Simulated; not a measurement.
```json
{"atom": "C", "x (Å)": "0.2677", "y (Å)": "-1.5314", "z (Å)": "-2.0750"}
{"atom": "N", "x (Å)": "-0.5016", "y (Å)": "-2.3019", "z (Å)": "-1.2401"}
{"atom": "N", "x (Å)": "1.8887", "y (Å)": "-1.5398", "z (Å)": "-1.6400"}
{"atom": "O", "x (Å)": "0.0853", "y (Å)": "-0.1598", "z (Å)": "-1.9992"}
{"atom": "H", "x (Å)": "-0.7903", "y (Å)": "-3.2456", "z (Å)": "-1.5004"}
{"atom": "H", "x (Å)": "-0.8118", "y (Å)": "-1.9352", "z (Å)": "-0.3372"}
{"atom": "H", "x (Å)": "0.3229", "y (Å)": "-1.9639", "z (Å)": "-3.0985"}
{"atom": "H", "x (Å)": "2.2598", "y (Å)": "-2.5032", "z (Å)": "-1.5755"}
{"atom": "H", "x (Å)": "2.4567", "y (Å)": "-0.9954", "z (Å)": "-2.3154"}
{"atom": "H", "x (Å)": "1.9806", "y (Å)": "-1.0814", "z (Å)": "-0.7145"}
{"atom": "H", "x (Å)": "-0.8374", "y (Å)": "0.0584", "z (Å)": "-2.2477"}
```

Geometry: BLYP-D3(BJ)/def2-SVP.

Theory: isolated molecule in a Gaussian basis; Kohn-Sham density functional theory, functional PBE0.

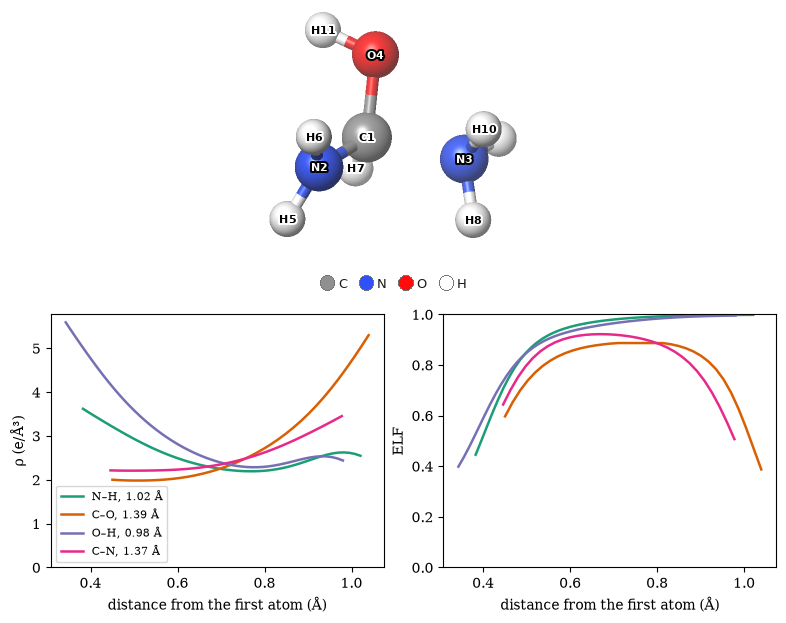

CH7N2O (charge +1). Electron density and electron localisation function along straight lines between neighbouring atoms. The curves leave out the atomic cores. The structure is drawn too.

What can be read from the curves?

N–H (1.02 Å): ρ at the midpoint is about 2.9 e/Å³; the ELF climbs to about 1 towards the hydrogen, as it does in any bond to H: an ordinary covalent bond to hydrogen.
C–O (1.39 Å): ρ at the midpoint is about 2.2 e/Å³, with its minimum of 2 e/Å³ about 0.5 Å from C; the ELF peaks at about 0.90 between the atoms; a polar covalent bond.
O–H (0.98 Å): ρ at the midpoint is about 3.7 e/Å³; the ELF climbs to about 1 towards the hydrogen: an ordinary covalent bond to hydrogen.
C–N (1.37 Å): ρ is about 2.3 e/Å³ halfway; the ELF peaks at about 0.90 between the atoms (a covalent bond).

The run behind this (11 atoms in its input) needed 2.8 s of wall time on 2 threads of Intel Xeon 6975P-C (Granite Rapids). Launch command: `dft run input.yaml --threads 2 --pin off --max-ram 4350MiB --events-out events.jsonl --progress --plain --runs-dir runs`. The host was shared with other jobs. The program was a development build.
